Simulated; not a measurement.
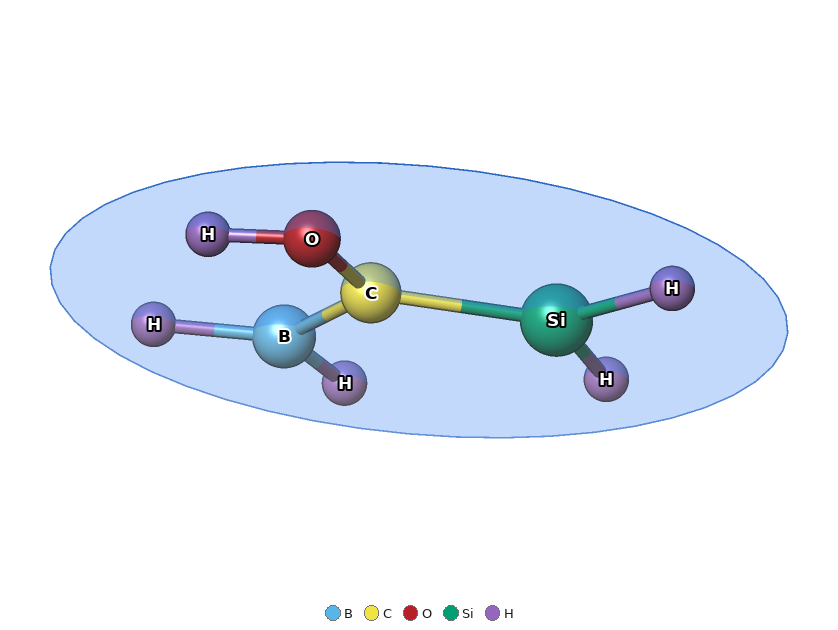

All proper rotation axes (lines) and mirror planes (discs) of the structure are drawn in. Atoms fade into the background with distance from the viewer. Computed geometry: PBE0-D4/def2-TZVP optimisation. No frequency run is at hand to confirm it as a minimum.

### Name the symmetry elements and the point group.

It has 1 mirror plane. Point group Cs. The group has 2 operations. The geometry is achiral, and symmetry allows a dipole moment.

Run time: a run of the PBE0-D4/def2-TZVP calculation behind this (9 atoms in its input) took 22 s on 2 threads of AMD EPYC 7R43. The host was shared, so the time is rough. The program was a development build.
